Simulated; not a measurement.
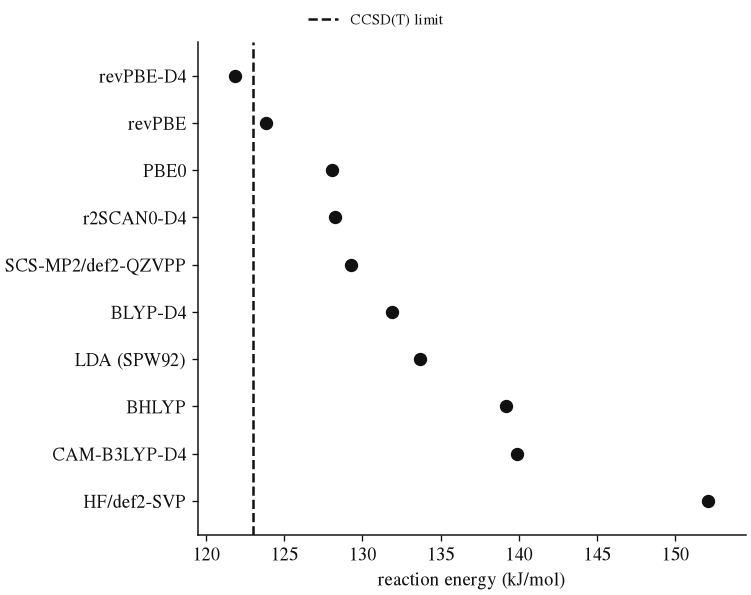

Electronic reaction energy of BNH₄ (BN) + AsNH₄ (N[AsH2]) → BAsNH₅ (B[AsH]N) + NH₃ (N) (SMILES in brackets) at several levels (functionals in def2-TZVPP unless a basis is named), isolated molecules at PBE0-D4 triple-zeta geometries, minima by their frequencies, no zero-point or thermal terms. The line is frozen-core CCSD(T) at the basis limit (MP2 extrapolated from triple and quadruple zeta, plus CCSD(T) less MP2 in a smaller set). No dispersion term is added to revPBE, PBE0 and BHLYP. The distance of SCS-MP2/def2-QZVPP and HF/def2-SVP to the limit includes basis error.

Q: What do zero-point energy and temperature add?

A: Zero-point change −2.1 kJ/mol; at 298.15 K and 1 bar the CCSD(T) limit plus thermal terms gives an enthalpy of reaction of 124.2 and a free energy of 123.8 kJ/mol (harmonic PBE0-D4 modes, ideal gas).

Q: Give the values.

A:
```
             level  kJ/mol  less CCSD(T) limit
         revPBE-D4   121.9                −1.1
            revPBE   123.8                 0.8
              PBE0   128.1                 5.1
        r2SCAN0-D4   128.3                 5.2
SCS-MP2/def2-QZVPP   129.3                 6.3
           BLYP-D4   131.9                 8.9
       LDA (SPW92)   133.7                10.6
             BHLYP   139.2                16.2
      CAM-B3LYP-D4   139.9                16.9
       HF/def2-SVP   152.1                29.1
     CCSD(T) limit   123.0                 0.0
```

Known limits of this run: no scalar relativity up to krypton; outer-core shells are correlated without core-valence functions, which makes the correlated values less sure.
